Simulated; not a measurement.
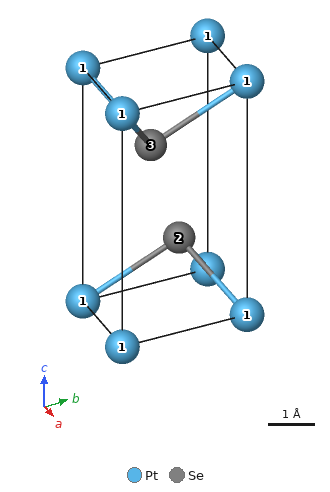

Fig. 1: The input geometry (ball-and-stick view of the cell of the calculation, seen slightly off an axis; atoms are numbered from 1 in the order of the input). An atom can appear more than once, as a periodic image. Near neighbours in the periodic cell (some may lie outside the picture): Pt has 6 Se at 2.51 Å; Se has 3 Pt at 2.51 Å.

## Run report: PtSe2, Wannier-function calculation

The run: Wannier-function calculation of PtSe2 (P-3m1, 3 atoms in the cell). Method and program: DFT, PBE, plane waves, PAW.

The structure was built on a prototype by a generator. The geometry comes from this level: r2scan-rvv10.

## Input file
```yaml
crystal:
  lattice:
    - [3.7286503637, 0.0, 0.0]
    - [-1.8643251819, 3.2291059368, 0.0]
    - [0.0, 0.0, 5.2771566385]
  atoms:
    - { symbol: Pt, position: [0.0, 0.0, 0.0] }
    - { symbol: Se, position: [0.3333333333, 0.6666666667, 0.2462188963] }
    - { symbol: Se, position: [0.6666666667, 0.3333333333, 0.7537811037] }
kpoints:
  mp_grid: { grid: [6, 6, 4] }
  band_path:
    path:
      - [[0.0, 0.0, 0.0], [0.5, -5.949199138247e-17, 8.252428084414e-18], [0.3333333333333, 0.3333333333333, 5.501618722943e-18], [0.0, 0.0, 0.0], [1.292710321335e-34, -9.990516945022e-35, 0.5], [0.5, -6.057368784367e-17, 0.5], [0.3333333333333, 0.3333333333333, 0.5], [1.292710321335e-34, -9.990516945022e-35, 0.5]]
      - [[0.5, -6.057368784367e-17, 0.5], [0.5, -5.949199138247e-17, 8.252428084414e-18]]
      - [[0.3333333333333, 0.3333333333333, 0.5], [0.3333333333333, 0.3333333333333, 5.501618722943e-18]]
    npoints: 10
hamiltonian:
  xc: pbe
scf:
  occupations: { method: fermi_dirac, width: 0.02 }
  n_extra_bands: 6
output:
  forces: false
  stress: false
  eigenvalues: true
  wannier:
    kmesh: [6, 6, 4]
    projections: [{ species: Si, l: p }]
    minimise: true
    write_hr: true
    conv_tol: 1.0e-08
    max_iter: 1000
```

Run on 4 threads of Arm Neoverse V1, 24 GiB of memory available, shared host.

Command:
```bash
dft run input.yaml --threads 4 --pin off --max-ram 3686MiB --backend cpu --events-out ev --progress --plain --runs-dir out
```

## The program's output
```
Error: inconsistent input (output.wannier.projections[].species, crystal.atoms): output.wannier: Si is not a species of this cell
```

## Outcome

| quantity | value |
| --- | --- |
| outcome | refused by the program |
| space group (tolerance 0.01 Å) | P-3m1 (164) |

## Diagnosis

Some settings of this run were drawn to be unusual or wrong. The program refused the input: “inconsistent input (output.wannier.projections[].species, crystal.atoms): output.wannier: Si is not a species of this cell”

The run behind this (3 atoms in its input) lasted 0.06 s of wall time on 4 threads of Arm Neoverse V1. The machine was shared, so the time is rough. The program was a development build.
